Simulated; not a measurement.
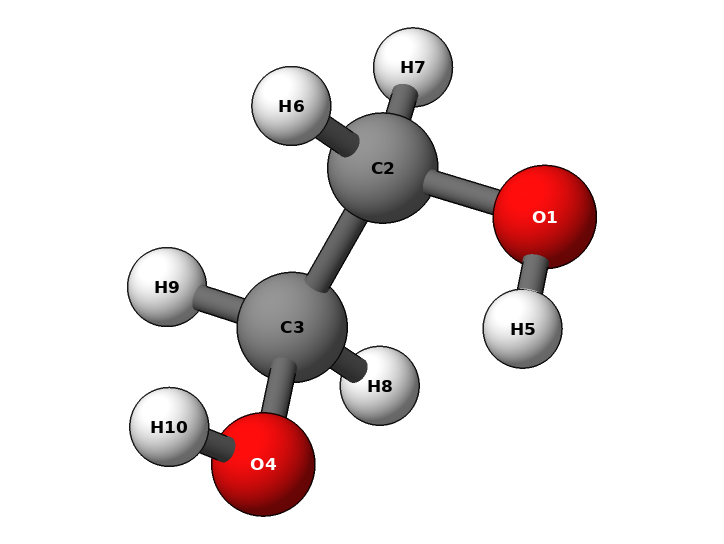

The questions are on Mulliken charges. The geometry was computed by an optimisation with PBE0-D4/def2-TZVP. No frequency run is at hand to confirm it as a minimum. Properties computed with RKS PBE0-D4/def2-TZVP.

List the Mulliken charges.

```csv
atom,value (e)
O1,−0.45
C2,−0.04
C3,−0.07
O4,−0.46
H5,0.31
H6,0.08
H7,0.10
H8,0.12
H9,0.10
H10,0.31
```

Mulliken values depend strongly on the basis set and can even reverse the polarity of a bond.

The PBE0-D4/def2-TZVP relaxation behind this (10 atoms in its input) took 28 s on 2 threads of AMD EPYC 7R13. The host was shared, and the program was a development build.
